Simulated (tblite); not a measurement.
**Frequency calculation, with input and output: C3H11BO2Si**

The run: frequency calculation of C3H11BO2Si. Method and program: GFN2-xTB harmonic vibrations, gas phase (tblite 0.8.0).

It belongs to a series of runs on one base structure; here: H on Si replaced by iPr.

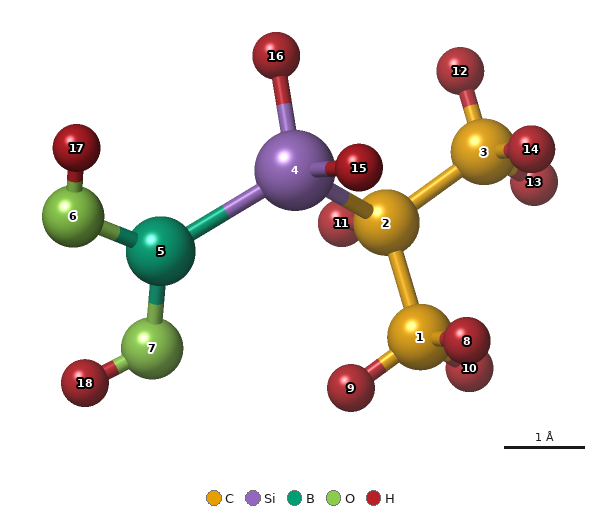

Fig. 1: The structure (ball-and-stick view, seen at a tilt; atoms are numbered from 1 in the order of the input). Bond lengths as drawn: B–O 1.35 to 1.37 Å, B–Si 1.98 Å, C–C 1.52 to 1.53 Å, C–H 1.09 to 1.10 Å, C–Si 1.91 Å, H–O 0.95 to 0.96 Å and H–Si 1.48 Å.

### The input
```
{"job": {"kind": "ir", "xc": "GFN2-xTB", "basis": "xTB"}, "charge": 0, "multiplicity": 1}
C     -1.066424     0.657195    -1.301277
C     -0.915531    -0.428775    -0.238254
C     -2.238459    -0.647764     0.487869
Si     0.505886     0.001454     0.968700
B      2.280168     0.135177     0.107721
O      3.472991     0.125684     0.773155
O      2.356913     0.252768    -1.234326
H     -1.339760     1.605906    -0.842520
H     -0.132499     0.791803    -1.841648
H     -1.844033     0.392656    -2.017856
H     -0.660718    -1.361355    -0.755452
H     -2.148873    -1.448061     1.218108
H     -3.028420    -0.911948    -0.215067
H     -2.537742     0.256800     1.012218
H      0.106122     1.238847     1.676869
H      0.479146    -1.012805     2.051597
H      3.453931     0.041888     1.723847
H      3.248541     0.316848    -1.585342
```

The first line tells a small driver script what to run in tblite; the rest is the geometry in Å.

Hardware: 1 CPU thread, shared host.

Command:
```bash
OMP_NUM_THREADS=1 python <driver script> task.json out
```

### Log
```
mode    cm-1     km/mol
  1      12.0      1.61
  2      51.5      0.21
  3      83.9      0.56
  4     214.5      2.52
  5     221.0      0.75
  6     238.9      0.43
  7     248.7      3.13
  8     280.2      4.19
  9     335.5      8.17
 10     370.8     23.54
 11     391.5     15.31
 12     510.6     18.04
 13     559.8     76.92
 14     569.3     17.25
 15     616.3      0.80
 16     666.6     20.29
 17     675.5    232.99
 18     721.3    350.15
 19     828.6    258.68
 20     945.5      3.43
 21     948.5     90.24
 22     954.7     35.56
 23     967.3    155.72
 24     994.7      0.69
 25    1038.4     17.16
 26    1136.3      1.89
 27    1180.2      5.89
 28    1199.9    385.17
 29    1258.8    169.06
 30    1278.1      5.00
 31    1309.0      0.50
 32    1410.9      1.48
 33    1423.1      0.73
 34    1502.5      0.24
 35    1508.4      2.10
 36    1513.1      1.87
 37    1515.4      3.66
 38    2094.7    500.23
 39    2125.1    272.01
 40    2910.7     54.59
 41    2996.4      1.67
 42    3000.2    115.78
 43    3018.7     21.65
 44    3030.4     63.49
 45    3038.0     28.72
 46    3040.1     26.72
 47    3562.0      7.71
 48    3665.8     12.10
```

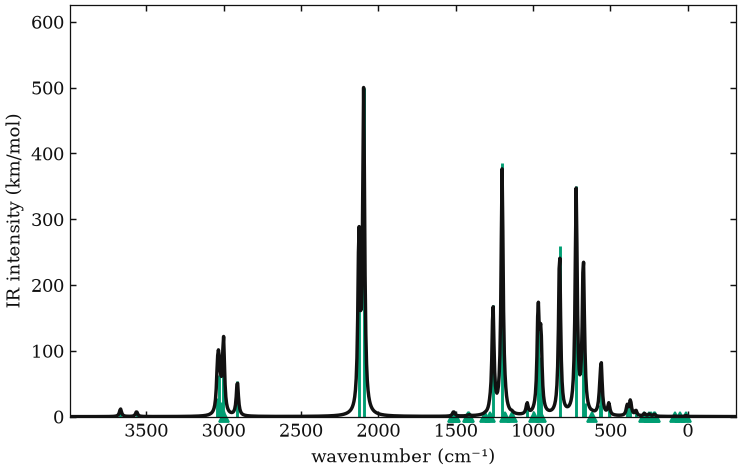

Fig. 2: Harmonic infrared spectrum, unscaled: sticks (degenerate modes added up, dark ones marked on the axis) with a Lorentzian envelope of 16 cm⁻¹ full width, scaled to the tallest stick. 48 modes from 12 to 3666 cm⁻¹, none imaginary. The strongest line is at 2095 cm⁻¹ (500 km/mol).

### Key numbers

```json
{"quantity": "outcome", "value": "converged"}
{"quantity": "total energy", "value": "−631.1906 eV"}
{"quantity": "zero-point energy", "value": "88.8670 kcal/mol"}
{"quantity": "wall time", "value": "0.99 s"}
{"quantity": "peak memory", "value": "0.18 GiB"}
```

Hardware: one thread of Arm Neoverse N1. The machine was shared with other jobs.
